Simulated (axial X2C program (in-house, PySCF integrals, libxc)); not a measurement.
**RaSi: relativistic diatomic calculation**

System: RaSi, single determinant with Ω = 1.
Method: PBE0, two-component X2C with atomic mean-field Coulomb and Gaunt terms, Ra dyall-cv3z, Si dyall-v3z (cores contracted) (axial X2C program (in-house, PySCF integrals, libxc)).

The input:
```
{"zs": [88, 14], "q": 0, "bas": ["dyall-cv3z", "dyall-v3z"], "levels": ["PBE0", "HF", "LDA"], "cc": true, "r0": 3.17, "thr": -2.0, "nmax": 90, "npts": 10, "nst": 2, "ntry": 6}
```

The line is the task of a batch: nuclear charges, charge, bases, the levels to run, a first guess of the distance and further settings. This report covers PBE0 with spin-orbit coupling. The log is that of the reference distance 3.145 Å.

Hardware: 1 thread of Arm Neoverse V1, 24 GiB of memory available, shared host.

The run was one of a batch that the task file lists, launched with:
```bash
python <driver script> task.json out
```

Output:
```
two-component X2C + atomic mean field  PBE0
basis functions 225  fitting functions 1237  grid points 5085
iter        total energy     max residual
   1     -25289.173027432     4.19e+00
   2     -25289.227455417     3.61e-03
   3     -25289.227462294     8.22e-03
   4     -25289.227518454     7.01e-04
   5     -25289.227519184     4.00e-04
   6     -25289.227519838     4.33e-05
   7     -25289.227519854     3.14e-05
   8     -25289.227519869     1.42e-05
   9     -25289.227519874     1.39e-05
converged
one-electron -34798.62634629  Coulomb 9796.87042619  exact exchange -115.36739211  xc functional -353.34245447  nuclear repulsion 207.29612841  atomic mean-field constant -26.05788161
```

The points of the curve:

| R (Å) | E (hartree) | dipole (D; origin at the first atom, positive when the second is positive) | highest filled (eV) | lowest empty (eV) |
| --- | --- | --- | --- | --- |
| 2.736 | −25289.210884 | −3.90 | −3.68 | −1.96 |
| 2.862 | −25289.220717 | −4.39 | −3.76 | −1.95 |
| 2.956 | −25289.224884 | −4.73 | −3.82 | −1.98 |
| 3.051 | −25289.226991 | −5.06 | −3.88 | −2.02 |
| 3.145 | −25289.227520 | −5.38 | −3.94 | −2.07 |
| 3.255 | −25289.226655 | −5.75 | −4.01 | −2.12 |
| 3.365 | −25289.224650 | −6.10 | −4.08 | −2.18 |
| 3.507 | −25289.220975 | −6.54 | −4.15 | −2.25 |
| 3.680 | −25289.215557 | −7.01 | −4.24 | −2.34 |
| 3.931 | −25289.207133 | −7.54 | −4.18 | −2.45 |

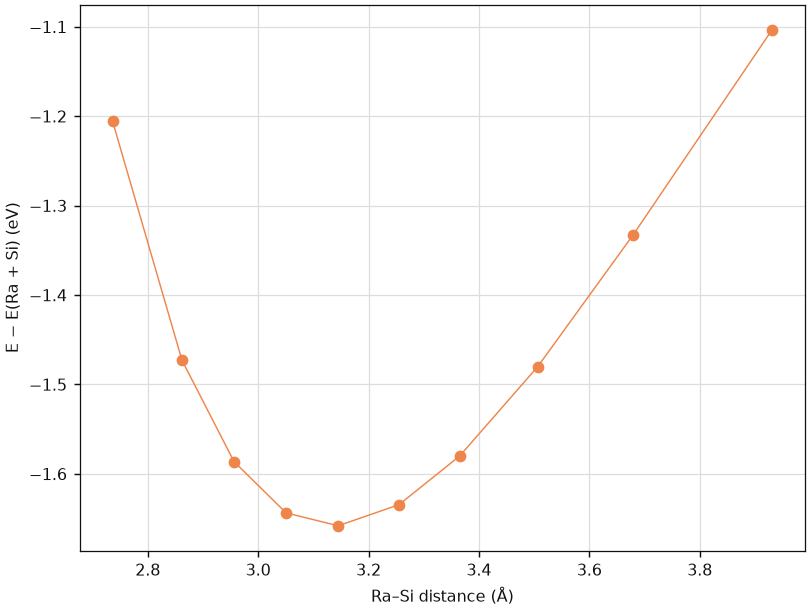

**Figure 1.** Energy at 10 bond lengths, for one set of occupations held fixed; the line joins the points. A polynomial of degree 6 through 9 points gives rₑ = 3.135 Å, ωₑ = 201.7 cm⁻¹, ωₑxₑ = 0.69 cm⁻¹ and Bₑ = 0.06888 cm⁻¹. The minimum lies 1.66 eV below Ra + Si, each computed as one determinant at the same level.

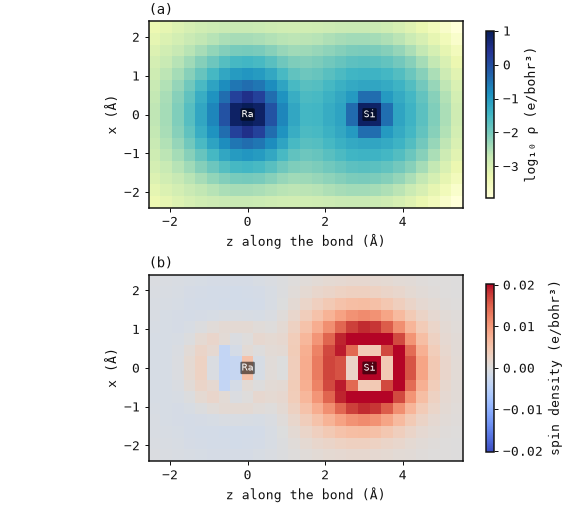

**Figure 2.** (a) electron density on a logarithmic scale; (b) spin density, in a plane that holds the axis, at 3.15 Å, on points 0.3 Å apart (one half computed, the other mirrored); the structure near the nuclei is finer than these points.

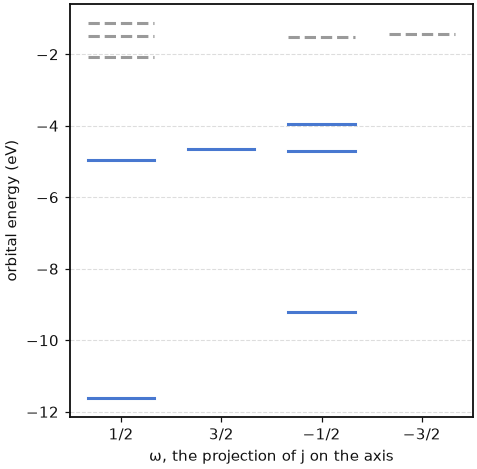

**Figure 3.** Orbital energies near the frontier at 3.15 Å, filled (solid) and empty (dashed). The highest filled spinor (−1/2; 73 % Ra s, 14 % Si p) lies at −3.94 eV, the lowest empty one (1/2; 69 % Ra s, 14 % Ra d) at −2.07 eV.

Results in brief:

| quantity | value |
| --- | --- |
| outcome | converged |
| bond length rₑ | 3.135 Å |
| ωₑ | 201.7 cm⁻¹ |
| energy at the minimum | −25289.22753 hartree |
| depth below the fragments | 1.66 eV |
| wall time | 19 s |
| peak memory | 0.98 GiB |
